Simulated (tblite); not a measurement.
**Run report: BSiH3ClO4F, geometry relaxation (part 1 of 2)**

BSiH3ClO4F, computed with GFN2-xTB geometry optimisation, gas phase (tblite 0.8.0).

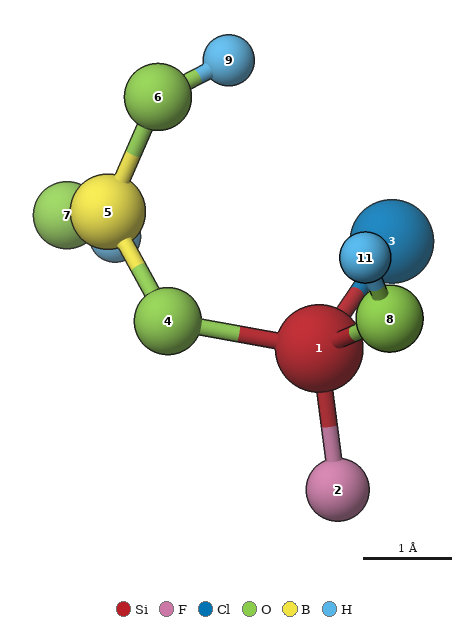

The structure as given in the input (ball-and-stick view, seen at a tilt; atoms are numbered from 1 in the order of the input).

## Input file
```
{"job": {"kind": "relax", "xc": "GFN2-xTB", "basis": "xTB"}, "charge": 0, "multiplicity": 1}
Si     0.537265    -0.363868    -1.316638
F      1.714993    -1.485736    -1.724204
Cl    -1.255468    -1.373324    -0.805234
O      1.115376     0.569091     0.063909
B      0.251022     0.979430     1.237817
O     -1.021573     1.710328     0.905005
O      0.160497    -0.014525     2.373725
O      0.238628     0.718358    -2.691752
H     -1.842479     1.288321     0.577746
H     -0.070076    -0.949947     2.279307
H     -0.079916     1.625558    -2.602364
```

The first line tells a small driver script what to run in tblite; the rest is the geometry in Å.

Run on 1 CPU thread, shared host.

Launched with:
```bash
OMP_NUM_THREADS=1 python <driver script> task.json out
```

## Log
```
step      E/eV     max force
  0    -823.24992    5.047
  1    -824.22351    3.785
  2    -825.44367    1.637
  3    -825.64291    1.062
  4    -825.68300    0.654
  5    -825.72194    0.517
  6    -825.74925    0.651
  7    -825.84892    1.575
  8    -825.92673    1.029
  9    -826.08171    1.672
 10    -826.12895    1.231
 11    -826.20857    0.874
 12    -826.25760    0.816
 13    -826.35147    0.773
 14    -826.40898    0.858
 15    -826.44194    1.379
 16    -826.44797    1.874
 17    -826.50459    0.472
 18    -826.52637    0.471
 19    -826.56521    0.668
 20    -826.58261    0.508
 21    -826.61600    0.624
 22    -826.62569    1.197
 23    -826.64570    0.344
 24    -826.65362    0.219
 25    -826.66904    0.386
 26    -826.67593    0.450
 27    -826.69177    0.366
 28    -826.70557    0.344
 29    -826.72354    0.330
 30    -826.73878    0.402
 31    -826.75136    0.335
 32    -826.76090    0.350
 33    -826.76456    0.450
 34    -826.77493    0.500
 35    -826.78173    0.473
 36    -826.79639    0.185
 37    -826.79842    0.169
 38    -826.80347    0.212
 39    -826.80628    0.165
 40    -826.80887    0.133
 41    -826.81039    0.128
 42    -826.81171    0.165
 43    -826.81334    0.137
 44    -826.81475    0.079
 45    -826.81556    0.061
 46    -826.81600    0.088
 47    -826.81650    0.103
 48    -826.81742    0.110
 49    -826.81880    0.104
 50    -826.82027    0.092
 51    -826.82121    0.069
 52    -826.82173    0.075
 53    -826.82214    0.078
 54    -826.82261    0.079
 55    -826.82312    0.051
 56    -826.82345    0.043
 57    -826.82380    0.043
 58    -826.82426    0.055
 59    -826.82465    0.051
 60    -826.82501    0.053
 61    -826.82536    0.066
 62    -826.82580    0.080
 63    -826.82631    0.068
 64    -826.82679    0.070
 65    -826.82720    0.078
 66    -826.82762    0.108
 67    -826.82812    0.101
 68    -826.82869    0.078
 69    -826.82911    0.055
 70    -826.82951    0.059
 71    -826.83016    0.078
 72    -826.83115    0.092
 73    -826.83208    0.074
 74    -826.83252    0.038
 75    -826.83266    0.026
 76    -826.83271    0.024
 77    -826.83278    0.032
 78    -826.83293    0.045
 79    -826.83321    0.059
 80    -826.83360    0.061
 81    -826.83394    0.037
 82    -826.83413    0.036
 83    -826.83427    0.039
 84    -826.83452    0.047
 85    -826.83509    0.061
 86    -826.83603    0.164
 87    -826.83702    0.107
 88    -826.83792    0.179
 89    -826.83859    0.049
 90    -826.83899    0.094
 91    -826.83924    0.094
 92    -826.83972    0.096
 93    -826.84040    0.056
 94    -826.84078    0.135
 95    -826.84135    0.089
 96    -826.84182    0.042
 97    -826.84232    0.047
 98    -826.84247    0.073
 99    -826.84259    0.032
100    -826.84266    0.026
101    -826.84275    0.024
102    -826.84285    0.032
103    -826.84303    0.038
104    -826.84332    0.040
105    -826.84375    0.047
106    -826.84427    0.063
107    -826.84483    0.084
108    -826.84552    0.094
109    -826.84650    0.089
110    -826.84777    0.129
111    -826.84926    0.152
112    -826.85054    0.146
113    -826.85209    0.115
114    -826.85365    0.140
115    -826.85617    0.089
116    -826.85747    0.117
117    -826.85858    0.158
118    -826.85938    0.110
119    -826.86005    0.083
120    -826.86064    0.123
121    -826.86129    0.064
122    -826.86183    0.094
123    -826.86239    0.066
124    -826.86290    0.059
125    -826.86351    0.058
126    -826.86397    0.076
127    -826.86434    0.077
128    -826.86466    0.048
129    -826.86498    0.049
130    -826.86525    0.053
131    -826.86553    0.060
132    -826.86573    0.073
133    -826.86589    0.050
134    -826.86598    0.032
135    -826.86606    0.016
136    -826.86612    0.012
137    -826.86616    0.011
138    -826.86617    0.009
139    -826.86618    0.007
```

## Trajectory as extended XYZ (Å, eV, eV/Å), 29 frames, from step=0 to step=139
```
11
Properties=species:S:1:pos:R:3:forces:R:3 step=0 energy=-823.24992
Si    0.5373   -0.3639   -1.3166    0.3790   2.0870  -0.1060
F     1.7150   -1.4857   -1.7242   -1.6810   1.7530   0.5930
Cl   -1.2555   -1.3733   -0.8052    1.5540   0.7950  -0.4610
O     1.1154    0.5691    0.0639   -2.5860  -0.6970   0.0040
B     0.2510    0.9794    1.2378   -2.9410  -3.8330  -1.4620
O    -1.0216    1.7103    0.9050    2.4900  -0.8650   0.3900
O     0.1605   -0.0145    2.3737    0.2290   2.4680  -1.9290
O     0.2386    0.7184   -2.6918    0.5950  -2.0370   2.4250
H    -1.8425    1.2883    0.5777    1.2600   0.0490   0.6830
H    -0.0701   -0.9499    2.2793    0.4820   0.8050  -0.4400
H    -0.0799    1.6256   -2.6024    0.2190  -0.5260   0.3030
11
Properties=species:S:1:pos:R:3:forces:R:3 step=5 energy=-825.72194
Si    0.5114   -0.2725   -1.2778    0.0690   0.1860  -0.2660
F     1.6130   -1.3481   -1.6812    0.1160   0.1860   0.0680
Cl   -1.1288   -1.3079   -0.8490   -0.3500  -0.2700  -0.0380
O     0.9402    0.4958    0.0660    0.0370  -0.4290  -0.2370
B     0.0745    0.7416    1.1037   -0.1650   0.2320   0.4310
O    -0.8990    1.6814    0.8969    0.0920   0.1000  -0.2630
O     0.1454    0.0775    2.2772   -0.3970  -0.0520  -0.1350
O     0.2739    0.6453   -2.5748    0.1150   0.0280  -0.0170
H    -1.7431    1.3103    0.6492   -0.1060   0.1670   0.2750
H     0.0078   -0.8669    2.2621    0.5020  -0.0260   0.0980
H    -0.0471    1.5470   -2.5750    0.0880  -0.1230   0.0840
11
Properties=species:S:1:pos:R:3:forces:R:3 step=10 energy=-826.12895
Si    0.4606   -0.2765   -1.3163   -0.7070  -0.8220  -0.1790
F     1.6722   -1.2332   -1.6515    0.3570  -0.3760  -0.1450
Cl   -1.2131   -1.3908   -0.9221    0.4210   0.2650  -0.4140
O     0.8433    0.3196    0.0994    0.7660   0.1860   0.1840
B     0.0073    0.7321    1.1002    0.0600  -0.4680  -0.0900
O    -0.8481    1.7158    0.7637    0.0960   0.5650  -0.2370
O    -0.0683    0.0415    2.2354   -0.7980   0.8560   0.3840
O     0.3428    0.6473   -2.6177    0.1270  -0.3670   0.0950
H    -1.7473    1.4455    0.8403   -0.7430   0.1780   0.4800
H     0.3064   -0.8145    2.2997    0.6930  -0.7210   0.0290
H    -0.0075    1.5170   -2.5339   -0.2710   0.7030  -0.1070
11
Properties=species:S:1:pos:R:3:forces:R:3 step=15 energy=-826.44194
Si    0.4558   -0.3812   -1.3198    0.1750   0.3640  -0.0990
F     1.7478   -1.2490   -1.6686   -0.1360  -0.1000  -0.0390
Cl   -1.2253   -1.4269   -1.0893    0.0940  -0.1270  -0.1960
O     0.8553    0.2274    0.1173   -0.0630  -0.0900   0.0810
B    -0.0734    0.6410    1.0466   -0.1370   0.1520  -0.0890
O    -0.8754    1.6535    0.6775   -1.3350   0.1110   0.0590
O    -0.2395   -0.0100    2.2110    1.2320  -0.6160   0.0750
O     0.3468    0.6569   -2.5442    0.0670  -0.1100  -0.0840
H    -1.7605    1.6736    1.0982    1.0150   0.1720  -0.1090
H     0.5134   -0.6295    2.3191   -0.9090   0.3760   0.2040
H     0.0034    1.5479   -2.5504   -0.0020  -0.1310   0.1970
11
Properties=species:S:1:pos:R:3:forces:R:3 step=20 energy=-826.58261
Si    0.4760   -0.3711   -1.3274   -0.0450  -0.0690  -0.1030
F     1.7396   -1.2746   -1.6804   -0.0030  -0.0320   0.0100
Cl   -1.1948   -1.4526   -1.1712    0.0880  -0.0930  -0.1240
O     0.8373    0.2079    0.1302   -0.1350   0.1220  -0.3190
B    -0.1144    0.6453    1.0216    0.0950  -0.1300   0.1280
O    -0.9646    1.6193    0.6182   -0.1680  -0.3120   0.3640
O    -0.1982    0.0012    2.2058    0.0990   0.2470   0.1900
O     0.3611    0.6536   -2.5561    0.1230   0.0670  -0.0990
H    -1.7144    1.7612    1.2065    0.2740   0.0690  -0.0750
H     0.5174   -0.6234    2.3697   -0.3060   0.1530  -0.0750
H     0.0033    1.5369   -2.5196   -0.0220  -0.0220   0.1030
11
Properties=species:S:1:pos:R:3:forces:R:3 step=25 energy=-826.66904
Si    0.4758   -0.3831   -1.3786    0.0200  -0.0780   0.0360
F     1.7397   -1.3032   -1.6873    0.0340   0.0390  -0.0070
Cl   -1.1600   -1.5077   -1.2661   -0.0360  -0.1060  -0.1240
O     0.7877    0.2185    0.0816   -0.1640  -0.1680   0.0280
B    -0.1260    0.6266    1.0221   -0.0610   0.0130   0.0300
O    -1.0367    1.5390    0.6260   -0.0440   0.2080   0.0770
O    -0.1685    0.0862    2.2573    0.3570  -0.1340  -0.0570
O     0.4075    0.6724   -2.5869    0.0720   0.0100   0.0010
H    -1.6506    1.8374    1.2994    0.0330  -0.0840  -0.0060
H     0.4829   -0.6079    2.4049   -0.1880   0.2270   0.0500
H    -0.0035    1.5256   -2.4751   -0.0240   0.0720  -0.0270
11
Properties=species:S:1:pos:R:3:forces:R:3 step=30 energy=-826.73878
Si    0.4426   -0.4432   -1.4586   -0.0500  -0.0340   0.0730
F     1.7867   -1.2663   -1.6862   -0.0030  -0.0820  -0.0680
Cl   -1.1571   -1.6427   -1.4701    0.1810   0.0920  -0.2490
O     0.6089    0.0757    0.0495   -0.1130  -0.0180   0.0620
B    -0.1984    0.5999    1.0081    0.1620   0.1340   0.1290
O    -1.0772    1.5776    0.6805   -0.0710  -0.0070   0.1600
O    -0.1075    0.1825    2.2878   -0.2820   0.2760   0.0730
O     0.5008    0.7100   -2.5822   -0.1740  -0.1050   0.1060
H    -1.5724    1.9014    1.4396    0.0770  -0.0550  -0.1940
H     0.5156   -0.5080    2.4769    0.2480  -0.2280   0.0010
H     0.0063    1.5168   -2.4479    0.0250   0.0270  -0.0930
11
Properties=species:S:1:pos:R:3:forces:R:3 step=35 energy=-826.78173
Si    0.4325   -0.4896   -1.4814   -0.0160   0.0800   0.0900
F     1.8045   -1.2748   -1.7058   -0.0950   0.0520   0.0920
Cl   -1.1028   -1.7215   -1.7059   -0.0300  -0.0720  -0.1530
O     0.4601   -0.0245    0.0520    0.0620  -0.0110   0.1030
B    -0.2277    0.6087    1.0296   -0.0930  -0.0540   0.0560
O    -1.1260    1.5823    0.7331    0.2980  -0.1450  -0.3380
O    -0.0627    0.2759    2.3290    0.1400  -0.0920   0.1290
O     0.5144    0.7110   -2.5450   -0.0050  -0.0020  -0.1140
H    -1.5054    1.9550    1.5218   -0.2090   0.1570   0.2030
H     0.5459   -0.4378    2.5256   -0.0280   0.0870  -0.0780
H     0.0155    1.5189   -2.4555   -0.0250   0.0010   0.0100
11
Properties=species:S:1:pos:R:3:forces:R:3 step=40 energy=-826.80887
Si    0.4000   -0.4874   -1.4631    0.0540   0.0250  -0.0410
F     1.7840   -1.2560   -1.6657    0.0150   0.0090   0.0790
Cl   -1.0745   -1.7531   -1.8560   -0.0550  -0.0080   0.0110
O     0.4183   -0.0891    0.0916   -0.1130   0.0300  -0.0630
B    -0.2405    0.5935    1.0626    0.0840  -0.0190   0.0190
O    -1.0982    1.5892    0.7393   -0.0430   0.0060  -0.0260
O    -0.0316    0.2971    2.3656    0.0500  -0.0420  -0.0130
O     0.4954    0.7038   -2.5403   -0.0140   0.0280   0.0860
H    -1.5079    1.9944    1.5071    0.0420  -0.0240  -0.1040
H     0.5908   -0.4118    2.5242    0.0030  -0.0020   0.0310
H     0.0125    1.5229   -2.4680   -0.0240  -0.0010   0.0190
11
Properties=species:S:1:pos:R:3:forces:R:3 step=45 energy=-826.81556
Si    0.3883   -0.4953   -1.4737   -0.0140  -0.0160   0.0180
F     1.7883   -1.2459   -1.6263    0.0110  -0.0100  -0.0070
Cl   -1.0733   -1.7681   -1.9073    0.0210   0.0430   0.0080
O     0.3654   -0.1175    0.0827    0.0160  -0.0430   0.0280
B    -0.2372    0.5883    1.0668   -0.0280  -0.0060   0.0050
O    -1.0916    1.5859    0.7348   -0.0300  -0.0030   0.0160
O     0.0026    0.3098    2.3691   -0.0110   0.0190  -0.0220
O     0.4991    0.7179   -2.5219    0.0130   0.0190  -0.0020
H    -1.5005    2.0114    1.4902    0.0480  -0.0040  -0.0380
H     0.6076   -0.4103    2.5432    0.0040   0.0140  -0.0430
H    -0.0005    1.5276   -2.4601   -0.0310  -0.0110   0.0370
11
Properties=species:S:1:pos:R:3:forces:R:3 step=50 energy=-826.82027
Si    0.3815   -0.5105   -1.4720    0.0490   0.0380  -0.0250
F     1.7965   -1.2403   -1.5965   -0.0160   0.0180  -0.0100
Cl   -1.0487   -1.7697   -2.0063   -0.0690  -0.0590  -0.0160
O     0.2879   -0.1966    0.0955    0.0120   0.0030   0.0000
B    -0.2660    0.5663    1.0648    0.0630   0.0190  -0.0160
O    -1.1058    1.5734    0.7283   -0.0480   0.0210  -0.0010
O     0.0318    0.3456    2.3644    0.0010  -0.0240   0.0670
O     0.5125    0.7378   -2.4788    0.0090   0.0240   0.0610
H    -1.4520    2.0482    1.4862    0.0220  -0.0170  -0.0590
H     0.6416   -0.3709    2.5385   -0.0190   0.0130  -0.0290
H    -0.0310    1.5204   -2.4268   -0.0030  -0.0340   0.0270
11
Properties=species:S:1:pos:R:3:forces:R:3 step=55 energy=-826.82312
Si    0.3852   -0.5113   -1.4682   -0.0240  -0.0100   0.0170
F     1.7995   -1.2401   -1.5889   -0.0010  -0.0040  -0.0510
Cl   -1.0618   -1.7597   -2.0010    0.0130  -0.0020  -0.0070
O     0.2987   -0.2067    0.1021    0.0120   0.0030   0.0070
B    -0.2603    0.5651    1.0610   -0.0220  -0.0140   0.0200
O    -1.1082    1.5609    0.7085    0.0410  -0.0030  -0.0180
O     0.0285    0.3423    2.3643    0.0060   0.0330  -0.0320
O     0.5186    0.7536   -2.4522    0.0170   0.0030   0.0150
H    -1.4456    2.0548    1.4560   -0.0240   0.0050   0.0000
H     0.6476   -0.3702    2.5183   -0.0060  -0.0100   0.0330
H    -0.0538    1.5149   -2.4024   -0.0120   0.0000   0.0160
11
Properties=species:S:1:pos:R:3:forces:R:3 step=60 energy=-826.82501
Si    0.3791   -0.5206   -1.4619    0.0180   0.0100  -0.0160
F     1.7976   -1.2385   -1.5995   -0.0110  -0.0130  -0.0100
Cl   -1.0539   -1.7632   -2.0448    0.0130   0.0130   0.0180
O     0.2785   -0.2381    0.1119   -0.0090  -0.0530  -0.0010
B    -0.2654    0.5575    1.0610    0.0360   0.0070  -0.0260
O    -1.1065    1.5537    0.6947    0.0280  -0.0180  -0.0280
O     0.0470    0.3648    2.3620   -0.0190  -0.0040   0.0280
O     0.5287    0.7710   -2.4081   -0.0180   0.0090  -0.0170
H    -1.4318    2.0689    1.4325   -0.0270   0.0160   0.0180
H     0.6521   -0.3584    2.5241   -0.0060   0.0170   0.0250
H    -0.0773    1.5067   -2.3747   -0.0050   0.0150   0.0080
```

Run time: the GFN2-xTB geometry optimisation behind this (11 atoms in its input) needed 2.6 s of wall time on one thread of Intel Xeon 6975P-C. The machine was shared, so the time is rough.
